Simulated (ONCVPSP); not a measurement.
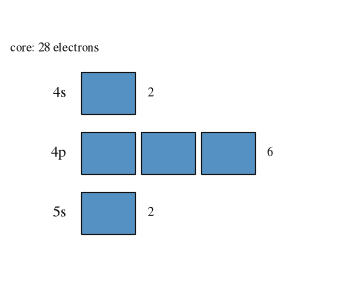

The valence shells of the reference configuration: a box for each of the 2l + 1 orbitals, shaded by the share of the shell that is filled, with the electron count at the right.

**Run report: Sr, pseudopotential generation**

System: strontium (Sr, Z = 38), core [Ar] 3d10, reference valence 4s2 4p6 5s2, valence charge 10.
Method: ONCV potential, PBE, scalar-relativistic, made with ONCVPSP 4.0.1.

The input:
```
# ATOM AND REFERENCE CONFIGURATION
# atsym  z   nc   nv     iexc    psfile
  Sr 38.00    6    3        4      upf
#
#   n    l    f
    1    0    2.00
    2    0    2.00
    2    1    6.00
    3    0    2.00
    3    1    6.00
    3    2   10.00
    4    0    2.00
    4    1    6.00
    5    0    2.00
#
# PSEUDOPOTENTIAL AND OPTIMIZATION
# lmax
    2
#
#   l,   rc,      ep,       ncon, nbas, qcut
    0    1.90    0.00    4    9    6.70
    1    2.30    0.00    3    8    5.80
    2    2.45    0.15    3    6    4.60
#
# LOCAL POTENTIAL
# lloc, lpopt,  rc(5),   dvloc0
    4    5    1.90    4.00
#
# VANDERBILT-KLEINMAN-BYLANDER PROJECTORs
# l, nproj, debl
    0    2    1.20
    1    2    3.50
    2    1    2.80
#
# MODEL CORE CHARGE
# icmod, fcfact, rcfact
    3    6.00    1.40
#
# LOG DERIVATIVE ANALYSIS
# epsh1, epsh2, depsh
   -3.00    5.00    0.02
#
# OUTPUT GRID
# rlmax, drl
    6.00    0.01
#
# TEST CONFIGURATIONS
# ncnf
    4
# nvcnf
#   n    l    f
    3
    4    0    2.00
    4    1    6.00
    5    0    1.00
#
    3
    4    0    2.00
    4    1    6.00
    5    0    0.00
#
    3
    4    0    2.00
    4    1    6.00
    5    0    1.50
#
    4
    4    0    2.00
    4    1    6.00
    5    0    1.50
    4    2    0.50
#
```

Hardware: 1 CPU thread, shared host.

Launched with:
```bash
oncvpsp.x < Sr.dat > Sr.out
```

Output (extracts):
```
ONCVPSP  (Optimized Norm-Conservinng Vanderbilt PSeudopotential)
scalar-relativistic version 4.0.1

#   n    l    f        energy (Ha)
    1    0    2.00    -5.8568928E+02
    2    0    2.00    -7.9306058E+01
    2    1    6.00    -7.0466507E+01
    3    0    2.00    -1.2266173E+01
    3    1    6.00    -9.4134686E+00
    3    2   10.00    -4.7044724E+00
    4    0    2.00    -1.5030625E+00
    4    1    6.00    -8.3869822E-01
    5    0    2.00    -1.2958662E-01

Reference configufation results
  iterations    20
  all-electron total energy (Ha)   -3.17949285D+03

Begin loop to  construct optimized pseudo wave functions
and semi-local pseudopoentials for all angular momenta

Calculating optimized projector #   1

 for l=   0

    Fraction of norm inside rc  0.872317
    Optimizing pswf for qcut=   6.70 a_B^-1,  ecut=  22.46 Ha
    Residual kinetic energy error=  8.11D-07 Ha

    Energy error per electron        Cutoff
         Ha          eV             Ha
         0.01000     0.27211       11.20
         0.00100     0.02721       14.97
         0.00010     0.00272       17.85
         0.00001     0.00027       19.99

Calculating optimized projector #   2

 for l=   0

    Fraction of norm inside rc  0.037888
    Optimizing pswf for qcut=   6.70 a_B^-1,  ecut=  22.46 Ha
    Residual kinetic energy error=  2.52D-07 Ha

    Energy error per electron        Cutoff
         Ha          eV             Ha
         0.01000     0.27211        7.23
         0.00100     0.02721       12.50
         0.00010     0.00272       16.23
         0.00001     0.00027       18.99

   Wellstate for l =  1  n =  7
     eigenvalue =   2.6613
     asymptotic potential =   3.1613
     half-point radius =  4.3645

Calculating optimized projector #   1

 for l=   1

    Fraction of norm inside rc  0.888888
    Optimizing pswf for qcut=   5.81 a_B^-1,  ecut=  16.86 Ha
    Residual kinetic energy error=  5.62D-08 Ha

    Energy error per electron        Cutoff
         Ha          eV             Ha
         0.01000     0.27211        5.98
         0.00100     0.02721        7.99
         0.00010     0.00272        9.71
         0.00001     0.00027       11.05

Calculating optimized projector #   2

 for l=   1

    Fraction of norm inside rc  0.156646
    Optimizing pswf for qcut=   5.81 a_B^-1,  ecut=  16.86 Ha
    Residual kinetic energy error=  4.98D-06 Ha

    Energy error per electron        Cutoff
         Ha          eV             Ha
         0.01000     0.27211        6.68
         0.00100     0.02721        8.32
         0.00010     0.00272       10.72
         0.00001     0.00027       15.77

WARNING wellstate: moderately localized bound state found for n= 4 l=  2
WARNING scattering state with energy  0.05000000
WARNING will be used for the first projector

   Wellstate for l =  2  n =  5
     eigenvalue =   0.0500
     asymptotic potential =   0.5500
     half-point radius = 25.4721

Calculating optimized projector #   1

 for l=   2

    Fraction of norm inside rc  0.082979
    Optimizing pswf for qcut=   4.60 a_B^-1,  ecut=  10.59 Ha
    Residual kinetic energy error=  1.02D-05 Ha

    Energy error per electron        Cutoff
         Ha          eV             Ha
         0.01000     0.27211        4.32
         0.00100     0.02721        6.85
         0.00010     0.00272        8.78
         0.00001     0.00027       11.38

Construct Vanderbilt / Kleinmman-Bylander projectors

B matrix Hermiticity error, ll=   0
   1   2    7.6570E-05

  Orthonormal projector coefficients -1.0667E+01 -1.5105E+00

B matrix Hermiticity error, ll=   1
   1   2    2.1809E-04

  Orthonormal projector coefficients -2.0996E+00 -1.0723E+00

Model core correction analysis
  based on d2Exc/dn_idn_j

d2excae - all-electron derivatives

   -3.288321D-02   -2.872908D-02   -1.928175D-03
   -2.872916D-02   -2.781512D-02   -2.876038D-03
   -1.927586D-03   -2.875022D-03   -2.721334D-02

d2excps - pseudofunction derivatives with no core correction

   -3.765492D-02   -3.196388D-02   -2.375529D-03
   -3.196461D-02   -2.960742D-02   -3.239553D-03
   -2.375048D-03   -3.238575D-03   -2.725457D-02

rms 2nd derivative error    2.299274E-03

rmatch, rhocmatch    0.9269    5.2858

Teter function model core charge with specified parameters

d2excps - pseudofunction derivatives with core correction

   -2.917378D-02   -2.621363D-02   -1.692408D-03
   -2.621369D-02   -2.571749D-02   -2.765634D-03
   -1.691798D-03   -2.764615D-03   -2.719918D-02

rms 2nd derivative error    1.854447E-03

Pseudoatom total energy  -31.178321

Diagnostic tests using Vanderbilt-Kleinman-Bylander pseudopotentials
  1 or more projectors used as specified by nproj input data

   l    rcore       rmatch      e in        delta e   norm test  slope test

   0   1.9000985   1.9577896  -1.5030625   0.0000256   0.9995354   0.9995542
   0   1.9000985   1.9577896  -0.1295866   0.0000017   1.0000402   1.0000331

   1   2.3009729   2.3708354  -0.8386982  -0.0000007   1.0001228   1.0001262
   1   2.3009729   2.3708354   2.6613018   0.0000508   1.0000909   1.0000909

   2   2.4574760   2.5320903   0.0500000  -0.0000267   0.9999922   0.9999922

 Testing for bound ghosts
   n   l    E NL Schr. Eq   E Basis Diag.   E Cutoff

       0                       -1.834529     96.87  WARNING - GHOST(-)
   1   0       -1.503037       -1.503031     96.87
   2   0       -0.129585       -0.045647     96.87

   2   1       -0.838699       -0.838693     57.37

   3   2       -0.047046       -0.036235     20.25

 Testing for highly-localized positive-energy ghosts
       l    <radius>/rc     E Basis Diag.   E Cutoff

Test configuration 0

   n   l     f        eae           eps        diff
   1   0  2.0000 -585.68928267
   2   0  2.0000  -79.30605834
   2   1  6.0000  -70.46650741
   3   0  2.0000  -12.26617313
   3   1  6.0000   -9.41346860
   3   2 10.0000   -4.70447241
   4   0  2.0000   -1.50306254   -1.50303698    2.56D-05
   4   1  6.0000   -0.83869822   -0.83869896   -7.39D-07
   5   0  2.0000   -0.12958662   -0.12958489    1.73D-06

    Total energies and differences
      AE_ref= -3.17949285D+03  AE_tst= -3.17949285D+03  dif=  0.00D+00
      PS_ref= -3.11783212D+01  PS_tst= -3.11783212D+01  dif=  1.03D-13
      PSP excitation error= -1.03D-13

Test configuration 1

   n   l     f        eae           eps        diff
   1   0  2.0000 -585.92572356
   2   0  2.0000  -79.54203432
   2   1  6.0000  -70.70250960
   3   0  2.0000  -12.50169746
   3   1  6.0000   -9.64896397
   3   2 10.0000   -4.93992021
   4   0  2.0000   -1.73573789   -1.73582217   -8.43D-05
   4   1  6.0000   -1.06992142   -1.06996855   -4.71D-05
   5   0  1.0000   -0.30679261   -0.30679973   -7.12D-06

    Total energies and differences
      AE_ref= -3.17949285D+03  AE_tst= -3.17927657D+03  dif=  2.16D-01
      PS_ref= -3.11783212D+01  PS_tst= -3.09620220D+01  dif=  2.16D-01
      PSP excitation error= -1.80D-05

Test configuration 2

   n   l     f        eae           eps        diff
   1   0  2.0000 -586.20863026
   2   0  2.0000  -79.82407011
   2   1  6.0000  -70.98458850
   3   0  2.0000  -12.78288192
   3   1  6.0000   -9.93009147
   3   2 10.0000   -5.22095918
   4   0  2.0000   -2.01109303   -2.01131275   -2.20D-04
   4   1  6.0000   -1.34197043   -1.34205569   -8.53D-05

    Total energies and differences
      AE_ref= -3.17949285D+03  AE_tst= -3.17887211D+03  dif=  6.21D-01
      PS_ref= -3.11783212D+01  PS_tst= -3.05575149D+01  dif=  6.21D-01
      PSP excitation error= -6.01D-05

Test configuration 3

   n   l     f        eae           eps        diff
   1   0  2.0000 -585.80116947
   2   0  2.0000  -79.41776390
   2   1  6.0000  -70.57822329
   3   0  2.0000  -12.37770295
   3   1  6.0000   -9.52498716
   3   2 10.0000   -4.81597225
   4   0  2.0000   -1.61349421   -1.61351447   -2.03D-05
   4   1  6.0000   -0.94857998   -0.94860045   -2.05D-05
   5   0  1.5000   -0.21536477   -0.21536600   -1.23D-06

    Total energies and differences
      AE_ref= -3.17949285D+03  AE_tst= -3.17940689D+03  dif=  8.60D-02
      PS_ref= -3.11783212D+01  PS_tst= -3.10923528D+01  dif=  8.60D-02
      PSP excitation error= -6.26D-06

Test configuration 4

   n   l     f        eae           eps        diff
   1   0  2.0000 -585.66945862
   2   0  2.0000  -79.28378153
   2   1  6.0000  -70.44442702
   3   0  2.0000  -12.24415948
   3   1  6.0000   -9.39142946
   3   2 10.0000   -4.68222763
   4   0  2.0000   -1.48138511   -1.48219326   -8.08D-04
   4   1  6.0000   -0.81885305   -0.81932179   -4.69D-04
   5   0  1.5000   -0.12383206   -0.12385715   -2.51D-05
   4   2  0.5000   -0.03808887   -0.03799585    9.30D-05

    Total energies and differences
      AE_ref= -3.17949285D+03  AE_tst= -3.17945074D+03  dif=  4.21D-02
      PS_ref= -3.11783212D+01  PS_tst= -3.11361409D+01  dif=  4.22D-02
      PSP excitation error= -7.18D-05
```

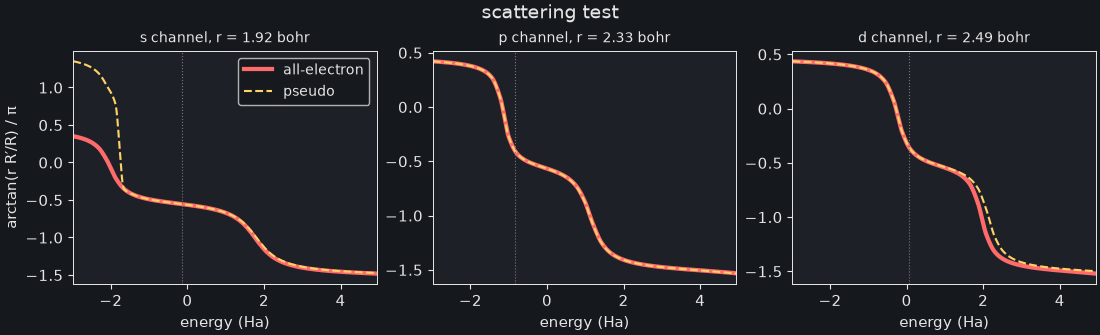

Unwrapped phase arctan(r R′/R) in units of π against energy, all-electron (solid) and pseudo (dashed); the pseudo phase is matched to the all-electron one at the reference energy. Here R(r) is the radial function. A near-vertical step is a level narrower than the spacing of the points behind the curves. The dotted line marks the reference energy of the channel. Not drawn: f: not judged.

- Range over which the phases agree within 0.05 rad: s: between about -1.8 and 1.6 Ha; p: over the whole range drawn; d: up to about 1.4 Ha.
- Ghost states: Going away from the reference energies, the phases part by more than π/2 in: s at about -1.8 Ha (below its reference energy, pseudo phase higher, at the flagged ghost). Such a step is either a state that only one of the two atoms has or an ordinary level shifted in energy. The separate test gives: GHOST(-) flagged for s at -49.9 eV; no localised positive-energy state flagged.

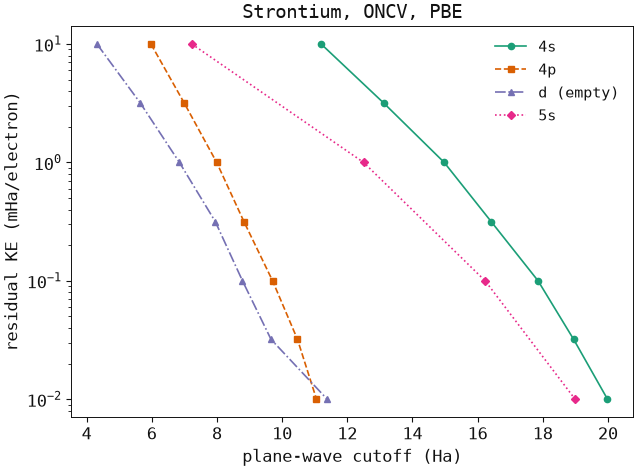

Residual kinetic energy of the pseudo-waves (the first of each channel, and further valence shells) beyond the plane-wave cutoff, as the generator prints it.

- Cutoffs for 1 mHa per electron: 4s: 15 Ha; 5s: 13 Ha; 4p: 8.0 Ha; d (empty): 6.8 Ha.
- Hardest wave at 1 mHa per electron: 4s, with rc = 1.90 bohr and qcut = 6.7 1/bohr. The optimisation minimises, but can't always remove, the kinetic energy above qcut²/2 = 22.4 Ha, and a larger rc would as a rule soften the wave at some cost in transferability.
- Cutoffs for the occupied states: 15 Ha for 1 mHa and 18 Ha for 0.1 mHa per electron. The first is set by 4s. The potential isn't sound: its ghost test gives GHOST(-) flagged for s at -49.9 eV; no localised positive-energy state flagged.

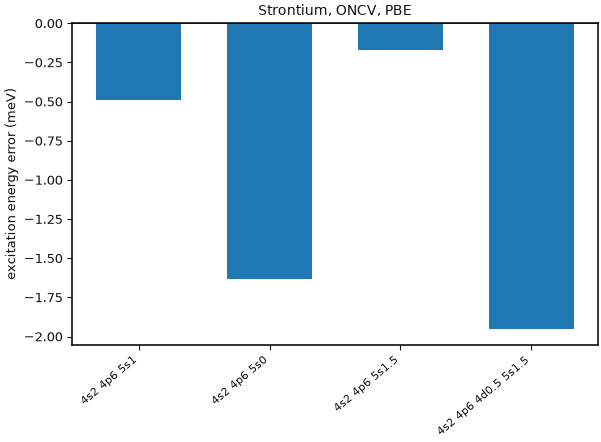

Errors, all-electron minus pseudo, of the energies of valence configurations relative to the unpolarised reference 4s2 4p6 5s2.

- Worst configuration: 4s2 4p6 4d0.5 5s1.5 (neutral): the error is -2.0 meV on an all-electron energy of +1.15 eV relative to the reference, or 0.17 %.
- Configurations within 10 meV and within 50 meV: 4 and 4 of 4.
- Errors in meV: 4s2 4p6 5s1: -0.5; 4s2 4p6 5s0: -1.6; 4s2 4p6 5s1.5: -0.2; 4s2 4p6 4d0.5 5s1.5: -2.0.

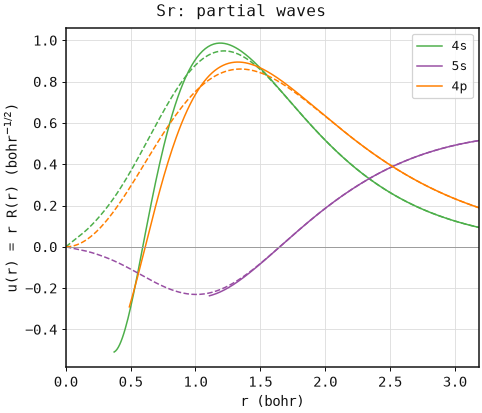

Pseudo-waves (dashed) against the all-electron radial functions (solid). The innermost oscillations of some all-electron curves aren't drawn. Reference configuration 4s2 4p6 5s2.

- Matching radii: 4s at 1.90 bohr; 5s at 1.90 bohr; 4p at 2.30 bohr. The curves merge smoothly, so the plot gives these only roughly.
- Nodes of the pseudo-waves: 4s has no node; 5s has a node at about 1.7 bohr; 4p has no node. A node in 5s is expected, since a lower shell of the same l is also in the valence and the two must stay orthogonal.
- Cutoffs needed: 15 Ha (loose) and 18 Ha (tight), as the cutoffs at which the residual kinetic energy of the hardest occupied pseudo-wave falls to 1 and 0.1 mHa per electron.

Key numbers:

- outcome: generated, with a ghost state
- cutoffs needed: 15 Ha and 18 Ha (the cutoffs at which the residual kinetic energy of the hardest occupied pseudo-wave falls to 1 and 0.1 mHa per electron)
- ghost test: GHOST(-) flagged for s at -49.9 eV; no localised positive-energy state flagged
- largest excitation error: -2.0 meV (all-electron minus pseudo) for 4s2 4p6 4d0.5 5s1.5, out of 4 test configurations
- rms error of d²Exc/dni dnj: 2.30 mHa without and 1.85 mHa with the model core
- range over which the phases arctan(r R′/R) at the test radius agree within 0.05 rad (a looser test near the poles than one of phase shifts): s: between about -1.8 and 1.6 Ha; p: over the whole range computed; d: up to about 1.4 Ha; f: not judged, local potential alone
- wall time: 5.8 s

Remarks:

The potential has a bound ghost state, so it can't be used as it stands. Warnings of the program, in the generation or the tests: wellstate: moderately localized bound state found for n= 4 l= 2.
